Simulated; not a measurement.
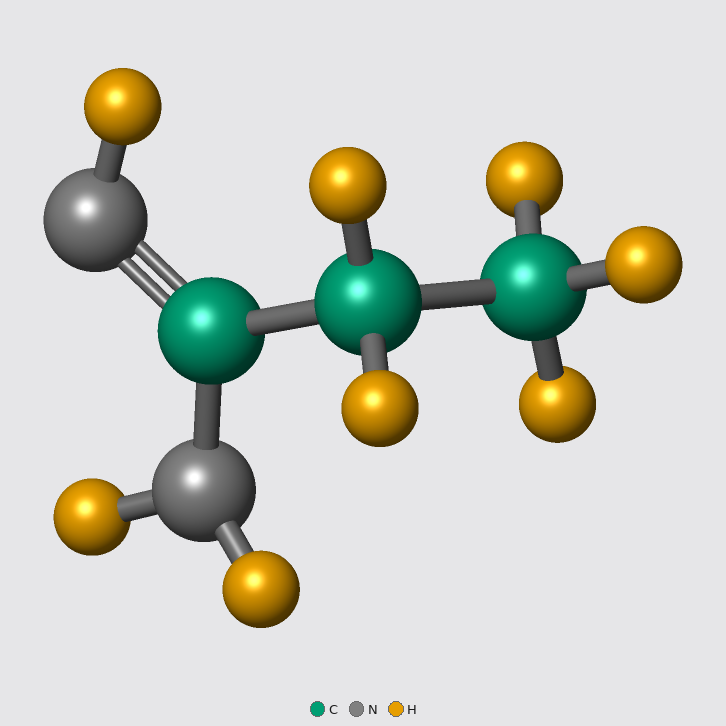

Simulated data, not a measurement (program: the program).

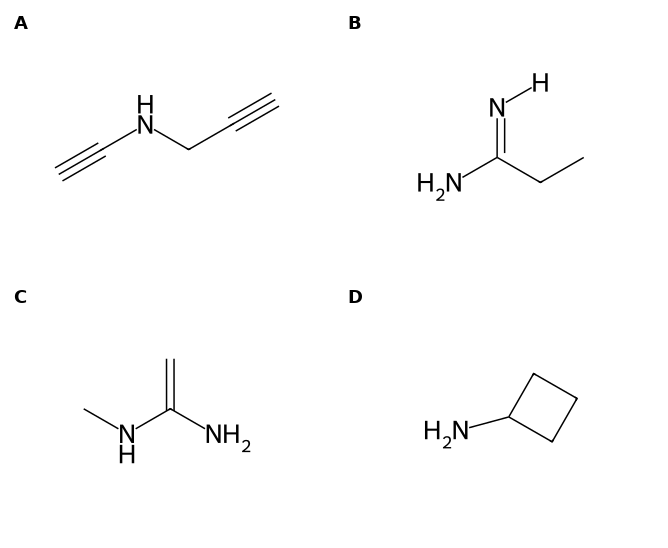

The first picture shows one of the molecules drawn in the second. Which?

B, `[H]/N=C(/N)CC`.

Time and hardware: 4 timed runs behind this (inputs of 11 to 14 atoms) took 10 to 35 s of wall time each, on 4 threads of AMD EPYC 7B13 or Arm Neoverse V1. The hosts were shared with other jobs. The program was a development build.
